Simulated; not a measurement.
# BaCuAgS2 (built on the sites of a database entry of BaAg2S2): following an unstable mode

Wanted: the energy along a soft mode of BaCuAgS2 (built on the sites of a database entry of BaAg2S2) and the structure at the end.

Method: DFT PBEsol, scalar-relativistic, plane waves, PAW.

The structure was built from a prototype and need not be the compound's stable phase.

**1. Starting point**

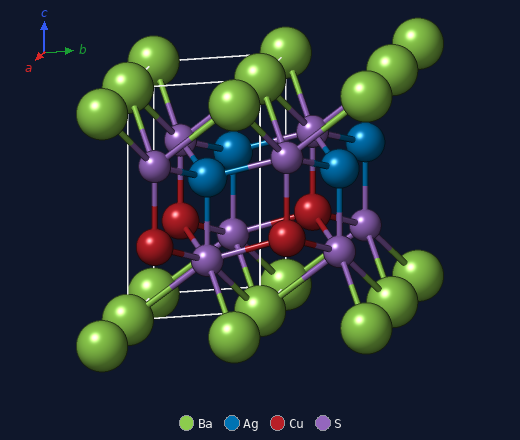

The starting structure, seen slightly off an axis (barium green, silver blue, copper red, sulfur purple). 2×2×1 cells are drawn. Bonds to atoms that aren't drawn are left out. Some periodic images of atoms are drawn too.

**2. Phonons on a q mesh**

The cell comes from relaxations at this level that are not shown. The mesh has a single point along some directions, so zone-edge points there are not solved. Linear response on a 2×2×1 q mesh gives force constants as far as a supercell of that size would, and the tensors from the zone-centre run are typed in so that the long-range dipole term is interpolated apart.

The input, input.yaml:

```yaml
crystal:
  lattice:
    - [4.1732837982, 2.7775e-06, 0.0]
    - [-2.0866443044, 3.6141683977, 0.0]
    - [0.0, 0.0, 7.039473166]
  atoms:
    - { symbol: Ba, position: [0.0, 0.0, 0.0010025485] }
    - { symbol: Ag, position: [0.3333333333, 0.6666666667, 0.6270319619] }
    - { symbol: Cu, position: [0.6666666667, 0.3333333333, 0.3774962141] }
    - { symbol: S, position: [0.3333333333, 0.6666666667, 0.2695753171] }
    - { symbol: S, position: [0.6666666667, 0.3333333333, 0.7248939584] }
kpoints:
  mp_grid: { grid: [6, 6, 4] }
hamiltonian:
  xc: pbesol
scf:
  occupations: { method: fixed }
output:
  eigenvalues: true
phonons:
  method: dfpt
  qmesh: [2, 2, 1]
  temperatures: { t_max: 1000, t_step: 50 }
  qpath:
    path:
      - [[0.0, 0.0, 0.0], [0.5, 0.0, 0.0], [0.33333333, 0.33333333, 0.0], [0.0, 0.0, 0.0], [0.0, 0.0, 0.5], [0.5, 0.0, 0.5], [0.33333333, 0.33333333, 0.5], [0.0, 0.0, 0.5]]
      - [[0.5, 0.0, 0.5], [0.5, 0.0, 0.0]]
      - [[0.33333333, 0.33333333, 0.5], [0.33333333, 0.33333333, 0.0]]
    npoints: 10
  non_analytic_term:
    high_frequency_dielectric_tensor: [[8.7176, 0.0, 0.0], [0.0, 8.7176, 0.0], [0.0, 0.0, 8.8091]]
    born_effective_charges:
      - { species: Ba, tensor: [[2.5207, 0.0, 0.0], [0.0, 2.5207, 0.0], [0.0, 0.0, 3.6544]] }
      - { species: Ag, tensor: [[1.0629, 0.0, 0.0], [0.0, 1.0629, 0.0], [0.0, 0.0, 0.5343]] }
      - { species: Cu, tensor: [[1.1777, 0.0, 0.0], [0.0, 1.1777, 0.0], [0.0, 0.0, 0.7022]] }
      - { species: S, tensor: [[-2.48, 0.0, 0.0], [0.0, -2.48, 0.0], [0.0, 0.0, -2.4242]] }
      - { species: S, tensor: [[-2.2814, 0.0, 0.0], [0.0, -2.2814, 0.0], [0.0, 0.0, -2.4667]] }
    source: "zone-centre run at this cell"
```

The run is started by

```
$ dft run input.yaml --threads 8 --pin off --max-ram 14336MiB --backend cpu --events-out ev --progress --plain --runs-dir out
```

Numbers of over 12 decimals in the logs are rounded to 6 here.

Output:

```text
Warning: phonons: the dynamical matrix that this run interpolates holds no multipole term above the dipole-dipole one, and a site of this crystal is no centre of inversion, so its interpolated transverse optical and acoustic branches and sound speeds can stay off near Gamma, and the density of states and the thermodynamics with them. What a run solves at a wave vector of phonons.qpoints, Gamma apart, where the deck admits one, is free of this, and under fd what a larger phonons.supercell samples
Engine: dft, aarch64-unknown-linux-gnu
Pseudopotentials: kind: paw
Pseudopotential: Ba, paw, valence charge 10, recommended cutoff 420 eV (normal), Ba.paw
Pseudopotential: Ag, paw, valence charge 19, recommended cutoff 420 eV (normal), Ag.paw
Pseudopotential: Cu, paw, valence charge 19, recommended cutoff 420 eV (normal), Cu.paw
Pseudopotential: S, paw, valence charge 6, recommended cutoff 420 eV (normal), S.paw
Functional definition: PBEsol
  exchange = pbesol_x
  correlation = pbesol_c
Crystal: 5 atoms, lattice volume = 106.176 Å³
Basis set: ecut = 420 eV, 2045 PW (Γ), exchange–correlation on 60×60×96 points (8 copies of the dense FFT grid, shifted against one another)
Bands: 36, of which v1, the nominal top of the filled ones, is band 30 counted from 1 (29 counted from 0)
Symmetry: 6 space group operations
k-points: 24 of 144 (time reversal used)
Non-local potential: Ba, projectors of the file, l = 0: 3, l = 1: 2, l = 2: 2, l = 3: 2
Non-local potential: Ag, projectors of the file, l = 0: 3, l = 1: 2, l = 2: 2, l = 3: 1
Non-local potential: Cu, projectors of the file, l = 0: 3, l = 1: 2, l = 2: 3, l = 3: 1
Non-local potential: S, projectors of the file, l = 0: 2, l = 1: 2, l = 2: 2
PAW form: soft (Blöchl's): semilocal exchange-correlation on the pseudo side does not see the compensation charge
PAW frozen core: Ba, regenerated for the run's functional, and the local potential with it (the file was generated under x = pbe(κ = 0.804, μ = 0.219515), c = pbe(β = 0.066725))
PAW frozen core: Ag, regenerated for the run's functional, and the local potential with it (the file was generated under x = pbe(κ = 0.804, μ = 0.219515), c = pbe(β = 0.066725))
PAW frozen core: Cu, regenerated for the run's functional, and the local potential with it (the file was generated under x = pbe(κ = 0.804, μ = 0.219515), c = pbe(β = 0.066725))
PAW frozen core: S, regenerated for the run's functional, and the local potential with it (the file was generated under x = pbe(κ = 0.804, μ = 0.219515), c = pbe(β = 0.066725))
PAW one-centre angular grid: Ba, 194 points (default); XC on 64 Gauss nodes
PAW one-centre angular grid: Ag, 590 points (default); XC on 64 Gauss nodes
PAW one-centre angular grid: Cu, 590 points (default); XC on 64 Gauss nodes
PAW one-centre angular grid: S, 110 points (default); XC on 64 Gauss nodes
Initial density: superposition of atomic densities (neutral atoms: chi_scale 0, normalization atom), corrected by the library's trained network
Initial wavefunctions: pseudopotential atomic-orbital guess
Functional: x = pbesol(κ = 0.804, μ = 0.123457), c = pbesol(β = 0.046)
SCF iter   1: F=—  HF=-21747.782170 eV  |F-HF|=—  |Δ(HF+E_count)|=         —  Δρ=8.78e-3  dr2=8.18e-2  ethr=1.77e-3  ⟨swp⟩=4.3  Hψ=3345  notcnv=0  defer=73
preconditioner: auto → Resta (q_TF=auto, 2.481 Å⁻¹)  ε∞=7.9  [insulator: Δε(μ)=0.695 eV  Ē_g=8.919 eV  n_scr=22 (ndim 8)  ℏωp=23.4 eV  f_vac=0.023  ε∞_Penn≈7.9]
SCF iter   2: F=—  HF=-21747.767635 eV  |F-HF|=—  |Δ(HF+E_count)|=   1.45e-2  Δρ=5.82e-3  dr2=3.05e-2  ethr=1.36e-4  ⟨swp⟩=2.2  Hψ=1740  notcnv=0  defer=96
SCF iter   3: F=—  HF=-21747.762269 eV  |F-HF|=—  |Δ(HF+E_count)|=   5.37e-3  Δρ=3.80e-3  dr2=1.22e-2  ethr=5.08e-5  ⟨swp⟩=2.0  Hψ=1600  notcnv=0  defer=96
SCF iter   4: F=—  HF=-21747.760224 eV  |F-HF|=—  |Δ(HF+E_count)|=   2.04e-3  Δρ=1.51e-3  dr2=2.49e-3  ethr=2.03e-5  ⟨swp⟩=2.0  Hψ=1484  notcnv=0  defer=96
SCF iter   5: F=—  HF=-21747.759791 eV  |F-HF|=—  |Δ(HF+E_count)|=   4.32e-4  Δρ=4.20e-4  dr2=2.44e-4  ethr=4.14e-6  ⟨swp⟩=2.0  Hψ=1345  notcnv=0  defer=94
SCF iter   6: F=—  HF=-21747.759797 eV  |F-HF|=—  |Δ(HF+E_count)|=   5.94e-6  Δρ=9.17e-5  dr2=1.42e-5  ethr=4.07e-7  ⟨swp⟩=2.2  Hψ=1470  notcnv=0  defer=41
SCF iter   7: F=—  HF=-21747.759796 eV  |F-HF|=—  |Δ(HF+E_count)|=   9.43e-7  Δρ=4.44e-5  dr2=2.08e-6  ethr=2.37e-8  ⟨swp⟩=2.0  Hψ=1366  notcnv=0  defer=32
SCF iter   8: F=—  HF=-21747.759793 eV  |F-HF|=—  |Δ(HF+E_count)|=   3.76e-6  Δρ=1.17e-5  dr2=1.88e-7  ethr=3.47e-9  ⟨swp⟩=2.0  Hψ=1354  notcnv=0  defer=32
SCF iter   9: F=—  HF=-21747.759793 eV  |F-HF|=—  |Δ(HF+E_count)|=   8.99e-8  Δρ=5.44e-6  dr2=3.24e-8  ethr=3.13e-10  ⟨swp⟩=2.0  Hψ=1426  notcnv=0  defer=32
SCF iter  10: F=—  HF=-21747.759793 eV  |F-HF|=—  |Δ(HF+E_count)|=   5.25e-9  Δρ=3.43e-6  dr2=8.45e-9  ethr=5.40e-11  ⟨swp⟩=2.4  Hψ=1458  notcnv=0  defer=32
SCF iter  11: F=—  HF=-21747.759793 eV  |F-HF|=—  |Δ(HF+E_count)|=   1.49e-9  Δρ=1.59e-6  dr2=1.91e-9  ethr=1.41e-11  ⟨swp⟩=2.0  Hψ=1552  notcnv=0  defer=32
SCF iter  12: F=—  HF=-21747.759793 eV  |F-HF|=—  |Δ(HF+E_count)|=  6.55e-11  Δρ=4.94e-7  dr2=2.08e-10  ethr=3.18e-12  ⟨swp⟩=2.0  Hψ=1508  notcnv=0  defer=32
SCF iter  13: F=—  HF=-21747.759793 eV  |F-HF|=—  |Δ(HF+E_count)|=  7.28e-12  Δρ=1.45e-7  dr2=1.92e-11  ethr=1.00e-12  ⟨swp⟩=1.3  Hψ=889  notcnv=0  defer=32
SCF iter  14: F=-21747.759793 eV  HF=-21747.759793 eV  |F-HF|=3.64e-12  |Δ(HF+E_count)|=  3.64e-12  Δρ=1.40e-8  dr2=3.43e-13  ethr=1.00e-12  ⟨swp⟩=13.4  Hψ=5756  notcnv=0
SCF 1 converged in 14 iterations: F = -21747.759793 eV  dr2 = 3.43e-13
  greatest PAW one-centre occupation: 1.001 electrons in one spin orbital (limit 2), on the Ag atom at site 1 (counted from 0), in its partial waves of l = 0
NSCF: frozen V_eff on 24 k-points
NSCF: frozen V_eff on 76 k-points
DFPT response loops at q = (0, 0, 0) (fractional): preconditioner auto → Resta (q_TF=auto, 2.481 Å⁻¹)  ε∞=8.6 (no band partly filled); β = 1.00, the filter's whole step (`scf.mixing.beta` (0.50) is not read by the response loops at its default; to damp them type it under 1.00, their step now; it binds the ground state too); Broyden in place of MSR1
NSCF: frozen V_eff on 152 k-points
DFPT response loops at q = (0, -0.5, 0) (fractional): mixed as the last ones told, above
SCF converged after 14 iterations
Free energy (F): -21747.759793 eV
Harris-Foulkes:  -21747.759793 eV  (|F-HF|=3.64e-12)
Internal energy: -21747.759793 eV  (E = F + TS)
E sigma→0 (E₀):  -21747.759793 eV
Fermi energy:    10.214384 eV
--- Per-component energies (eV) ---
  E_band       = -804.862023
  E_kinetic    = 1213.745006
  E_local      = -10122.307977  (includes V_loc(G=0)·N_el)
  E_nonlocal   = 602.683837
  E_hartree    = 4544.764771
  E_xc         = -631.832747
  E_vxc        = -660.228246  (∫ρ·V_xc dr)
  E_paw        = -11781.269147  (= ΣΔE_a)
  E_vpaw       = -928.284746  (= ΣTr[D̂ρ^β])
  E_aug_tail   = 0.000557  (compensation charges beyond the density's cutoff)
  E_ewald      = -5574.348365
  E_core_change = 0.804273  (= ΣΔE_core)
  E_smearing   = -0.000000  (= −TS)
  E_closure    = -0.000000  (closes the sum)
  Σ components = -21747.759793   (vs F -21747.759793, Δ=0.00e0)
--- Band table (eV; the first three rows and the last of 24) ---
  k-point 0: bands = [... 26 lower, 9.5368, 10.0529, 10.2144, 10.2144, 11.0181, 12.4045, 12.6674, 13.7018, ... 2 higher]
  k-point 1: bands = [... 26 lower, 9.5860, 9.7875, 10.0626, 10.0626, 11.6449, 12.1859, 12.9415, 13.7046, ... 2 higher]
  k-point 2: bands = [... 26 lower, 9.6922, 9.6922, 9.8616, 9.8616, 11.8227, 12.5248, 13.2141, 13.6542, ... 2 higher]
  k-point 23: bands = [... 26 lower, 8.6905, 9.0484, 9.0862, 9.4054, 13.2302, 13.2633, 14.6810, 14.7044, ... 2 higher]
--- Phonons (Γ-DFPT): 10 representative perturbations + reference (Σ response iterations 37) ---
  ASR residual: 3.675e-5 → 0.000e0 eV/Å²; symmetrization residual: 3.445e-6 eV/Å²
  ASR residual per site (eV/Å²): 5.65e-6 3.42e-5 2.14e-6 3.40e-5 3.67e-5
  Γ frequencies (cm⁻¹): -22.10 -22.10 0.00 0.00 0.00 58.53 58.53 80.40 123.03 139.47 139.47 176.53 232.17 232.17 288.07
--- Phonons (arbitrary-q DFPT): 2 irreducible q on the 2×2×1 mesh ---
  q = [0.0000, 0.0000, 0.0000] (star 1, of the zone-centre solve; hermiticity 8.87e-7, symmetrization 1.41e-7): -22.10 -22.10 -0.00 -0.00 -0.00 58.53 58.53 80.40 123.03 139.47 139.47 176.53 232.17 232.17 288.07
  q = [0.0000, -0.5000, 0.0000] (star 3, 15 solved perturbations in 995 linear systems a pass and spin channel, the states on 76 of 144 k-point pairs; hermiticity 1.83e-6, symmetrization 1.15e-6): -30.79 37.65 53.31 62.85 70.95 84.47 84.86 90.69 123.42 171.72 199.37 228.98 260.06 265.98 294.33
  sum rule: each row above includes the acoustic sum rule's correction from the zone centre's row sums; it moved no ω² by more than (0.56 cm⁻¹)²
  mesh force constants: q→R imaginary residual 1.41e-17; ASR residual 3.675e-5 → 0.000e0 eV/Å²; symmetrization residual 7.994e-15 eV/Å²
  interpolated dispersion: 94 rows × 15 modes
  density of states and harmonic sums: on the 18×18×9 q-mesh, interpolated from the force constants of a 2×2×1 supercell (with the dipole–dipole term of supplied tensors)
  largest difference from the sums on the solved wave vectors: F 2.47e-1 eV, S 3.31e-4 and C_V 8.33e-5 eV/K
  zero-point energy: 0.121059 eV/cell   skipped modes (ω ≤ 0): 311, of them read as no rigid motion or as one in doubt: 308 (1.032e0 modes/cell left out, lowest -33.34 cm⁻¹)   left out of the sums: 6.89e-2 of the cell's modes: C_V's classical limit lies that fraction below 3 k_B per atom; for a crystal, a wire or a layer, F and S can be off by more, and a phonons.interpolated_qmesh denser along its periods is the remedy for the sampling
```

Wall time 88 s (8 threads of Arm Neoverse V2, shared host); peak memory 1.2 GiB; 11 min of CPU time.

Numbers from this step:

```
gap on the k-mesh                                             : 0.8037 eV
volume per atom                                               : 21.24 Å³
sum-rule residual before enforcement                          : 3.67e-5 eV/Å²
point group                                                   : 3m
highest optical mode at the zone centre (no LO-TO term)       : 288.1 cm⁻¹
lowest optical zone-centre mode                               : -22.1 cm⁻¹
lowest mode on the q mesh (acoustic modes at Γ apart)         : -30.79 cm⁻¹
highest frequency at a solved wavevector (no LO-TO term at Γ) : 294.3 cm⁻¹
```

Frequencies (cm⁻¹) solved at each irreducible wavevector; negative means imaginary. Frequencies by wavevector, by row:

| q in reciprocal lattice units | star | mode 1 | mode 2 | mode 3 | mode 4 | mode 13 | mode 14 | mode 15 |
| --- | --- | --- | --- | --- | --- | --- | --- | --- |
| 0 0 0 | 1 | -22.1 | -22.1 | 0 | 0 | 232.2 | 232.2 | 288.1 |
| 0 -0.5 0 | 3 | -30.8 | 37.6 | 53.3 | 62.9 | 260.1 | 266 | 294.3 |

Symmetry leaves 2 wavevectors to solve. The lowest mode among them, the acoustic zeros apart, lies at q = (0, -0.5, 0) and is imaginary, 30.8i cm⁻¹, so the energy falls along it.

**3. The mode frozen in, largest atomic shift 0 Å**

The mode followed lies at Γ with frequency 22.1i cm⁻¹ and is 2-fold degenerate, one of the unstable modes though not the softest. At small amplitude the distorted cell has space group no. 8 by a symmetry search on the positions. The undistorted cell that holds it gives the zero of energy on the same k mesh.

input.yaml, the sections that differ from step 2:

```yaml
scf:
  occupations: { method: gaussian, width: 0.02 }
output:
  forces: true
  stress: true
  eigenvalues: true
# crystal, kpoints, hamiltonian: as in step 2
# phonons: removed
```

Output:

```text
[...]
Crystal: 5 atoms, lattice volume = 106.176 Å³
Basis set: ecut = 420 eV, 2045 PW (Γ), exchange–correlation on 60×60×96 points (8 copies of the dense FFT grid, shifted against one another)
Bands: 36, of which v1, the nominal top of the filled ones, is band 30 counted from 1 (29 counted from 0)
Symmetry: 6 space group operations
[...]
k-points: 24 of 144 (time reversal used)
[...]
k-point 0: bands = [... 26 lower, 9.5368, 10.0529, 10.2143, 10.2143, 11.0181, 12.4044, 12.6674, 13.7018, ... 1 higher]
  k-point 1: bands = [... 26 lower, 9.5860, 9.7874, 10.0626, 10.0626, 11.6449, 12.1859, 12.9415, 13.7046, ... 1 higher]
  k-point 2: bands = [... 26 lower, 9.6921, 9.6921, 9.8615, 9.8615, 11.8227, 12.5248, 13.2142, 13.6542, ... 1 higher]
  k-point 23: bands = [... 26 lower, 8.6904, 9.0483, 9.0861, 9.4053, 13.2302, 13.2633, 14.6810, 14.7045, ... 1 higher]
[key lines of the parts left out:]
SCF converged after 9 iterations
Free energy (F): -21747.759793 eV
Fermi energy:    10.616390 eV
P = ⅓ Tr σ = -0.0022 GPa (-0.022 kbar)
```

The job ended after 1.6 s (8 threads; peak memory 0.51 GiB; 11 s of CPU time).

Numbers from this step:

```
pressure                         : -0.002151 GPa
energy from the undistorted cell : 0 meV/atom
```

At this level the gap is 0.80 eV on the k-mesh of the self-consistent run, which can miss the band edges.

**4. The mode frozen in, largest atomic shift 0.22 Å**

The atoms are moved along the unstable eigenvector, the largest shift by 0.22 Å, with the cell fixed.

input.yaml, the sections that differ from step 3:

```yaml
crystal:
  lattice:
    - [4.1732837982, 2.7775e-06, 0.0]
    - [-2.0866443044, 3.6141683977, 0.0]
    - [0.0, 0.0, 7.039473166]
  atoms:
    - { symbol: Ba, position: [-0.0096148822, 0.0096148822, 0.0010025485] }
    - { symbol: Ag, position: [0.3340117651, 0.6659882349, 0.6270319619] }
    - { symbol: Cu, position: [0.6971024255, 0.3028975745, 0.3774962141] }
    - { symbol: S, position: [0.3180650282, 0.6819349718, 0.2695753171] }
    - { symbol: S, position: [0.6605104859, 0.3394895141, 0.7248939584] }
# kpoints, hamiltonian, scf, output: as in step 3
```

Output:

```text
[...]
Crystal: 5 atoms, lattice volume = 106.176 Å³
Basis set: ecut = 420 eV, 2045 PW (Γ), exchange–correlation on 60×60×96 points (8 copies of the dense FFT grid, shifted against one another)
Bands: 36, of which v1, the nominal top of the filled ones, is band 30 counted from 1 (29 counted from 0)
Symmetry: 2 space group operations
[...]
k-points: 47 of 144 (time reversal used)
[...]
k-point 0: bands = [... 26 lower, 9.4750, 10.0039, 10.0589, 10.2253, 11.1216, 12.4044, 12.6982, 13.6364, ... 1 higher]
  k-point 1: bands = [... 26 lower, 9.5074, 9.7557, 9.9509, 10.0499, 11.7349, 12.2071, 12.9535, 13.6070, ... 1 higher]
  k-point 2: bands = [... 26 lower, 9.6239, 9.7066, 9.7580, 9.8434, 11.8929, 12.5798, 13.2317, 13.5433, ... 1 higher]
  k-point 46: bands = [... 26 lower, 8.6611, 8.7003, 9.6605, 9.9095, 11.6365, 13.0032, 13.6918, 15.0433, ... 1 higher]
[key lines of the parts left out:]
SCF converged after 9 iterations
Free energy (F): -21747.768332 eV
Fermi energy:    10.673428 eV
P = ⅓ Tr σ = 0.5931 GPa (5.931 kbar)
```

Run time: 2.9 s. Hardware: 8 threads; peak memory 0.55 GiB; 21 s of CPU time.

This step gave:

| Property | Result |
| --- | --- |
| pressure | 0.5931 GPa |
| gap on the k-mesh | 0.8962 eV |
| energy from the undistorted cell | -1.708 meV/atom |

The energy, extrapolated to zero smearing, is -1.71 meV/atom against the undistorted cell.

The run ends at a pressure of 0.59 GPa, with forces up to 0.10 eV/Å.

**5. Energy along the mode, all amplitudes (two of the runs are shown above)**

An imaginary frequency means negative curvature, so the energy should fall and then rise again as anharmonic terms take over.

This step gave:

| Property | Result |
| --- | --- |
| depth at the lowest point sampled | 1.708 meV/atom |
| largest atomic shift at that point | 0.22 Å |

The energy from the parent by largest shift of an atom, one sign:

| largest shift of an atom, one sign (Å) | energy from the parent (meV/atom) |
| --- | --- |
| 0.000 | 0 |
| 0.040 | -0.047 |
| 0.080 | -0.242 |
| 0.140 | -0.824 |
| 0.220 | -1.71 |
| 0.320 | -1.44 |
| 0.450 | 4.54 |

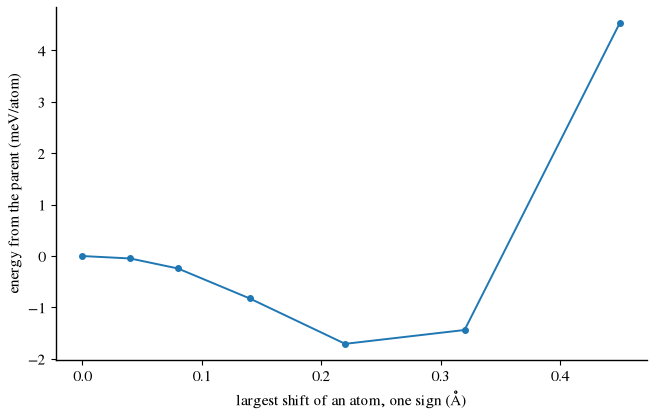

Energy from the parent, plotted against largest shift of an atom, one sign.

Displacement at unit largest shift by atom:

| atom | x (Å) | y (Å) | z (Å) | size |
| --- | --- | --- | --- | --- |
| Ba1 | -0.274 | 0.158 | 0.000 | 0.316 |
| Ag2 | 0.019 | -0.011 | 0.000 | 0.022 |
| Cu3 | 0.866 | -0.500 | 0.000 | 1.000 |
| S4 | -0.434 | 0.251 | 0.000 | 0.501 |
| S5 | -0.175 | 0.101 | 0.000 | 0.202 |

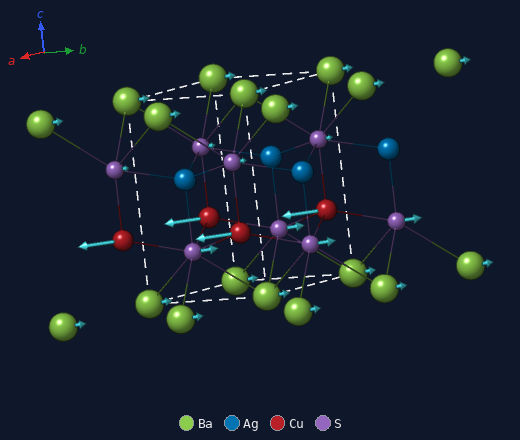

Displacement at unit largest shift as arrows, the longest 1.000 Å. Bonds to atoms that aren't drawn are left out. 2×2×1 cells are drawn. Some periodic images of atoms are drawn too.

The lowest of the steps tried is at 0.22 Å, 1.71 meV/atom below the parent; the bottom of the well need not coincide with a step.

(Part 1 of 3 ends here.)

[Logs are printed without paths, hosts, clocks, repeated set-up lines and the standing remarks that a program may print on its own settings, such as how far it seeks lower states.]

[Hosts, paths, dates, database ids (printed as entryN), source tags and the programs' standing remarks are cut or masked in the printed files.]
